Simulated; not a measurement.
# LaBi seen along its three axes

LaBi, orthorhombic, space group Cmcm (No. 63), a = 5.030 Å, b = 6.102 Å and c = 8.405 Å. The picture shows the structure after relaxing cell and atoms with PBEsol.

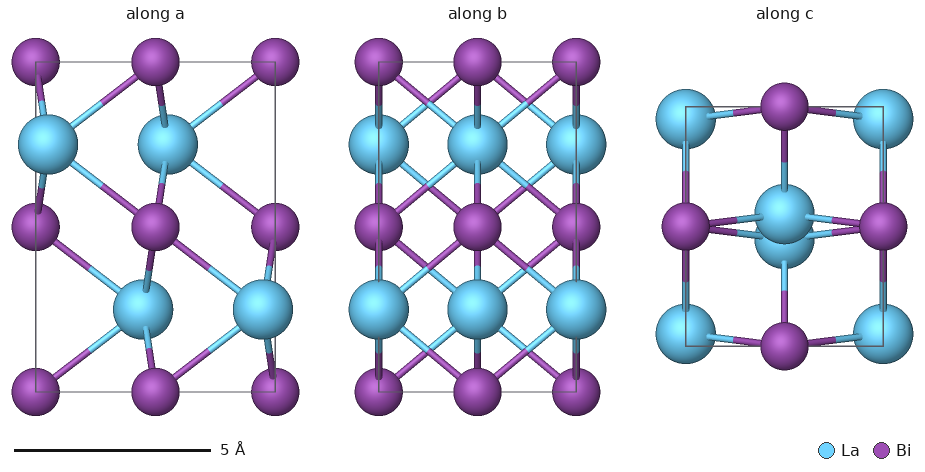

All three outlines are rectangles: b and c (6.10 by 8.41 Å) down a, a and c (5.03 by 8.41 Å) down b and a and b (5.03 by 6.10 Å) down c.

Atoms that lie behind one another merge in such a view: the 18 balls drawn show at 13 places down a, 15 places down b and 10 places down c.

The structure was constructed for the calculation and doesn't come from an experiment.

The run (cell relaxation, PBEsol, LaBi, 4 atoms, k-mesh 10×10×6, cutoff 420 eV) took 24 s on 4 threads of Arm Neoverse V2, shared host.
